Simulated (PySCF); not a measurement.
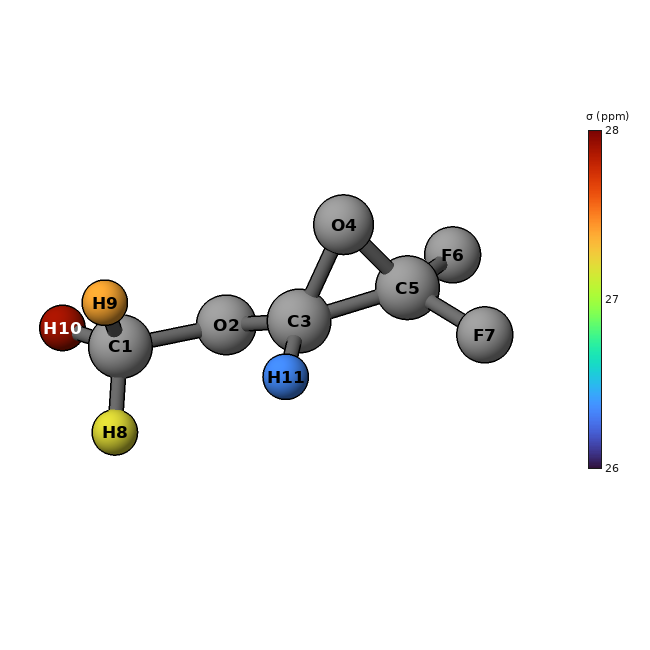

Atoms are coloured by their isotropic NMR shieldings (H only, the others grey). Geometry: a frame of a GFN2-xTB molecular-dynamics simulation, not a minimum. Properties computed with GIAO PBE0/pcSseg-1 NMR shielding, non-relativistic, gas phase (PySCF 2.14.0).

List the isotropic NMR shieldings of the H atoms.

```csv
atom,σ (ppm)
H8,27.20
H9,27.38
H10,27.88
H11,26.36
```

The PBE0/pcSseg-1 NMR shielding run behind this (11 atoms in its input) needed 19 s on one thread of Arm Neoverse N1, with a peak memory of 0.66 GiB. The host was shared, so the time is rough.
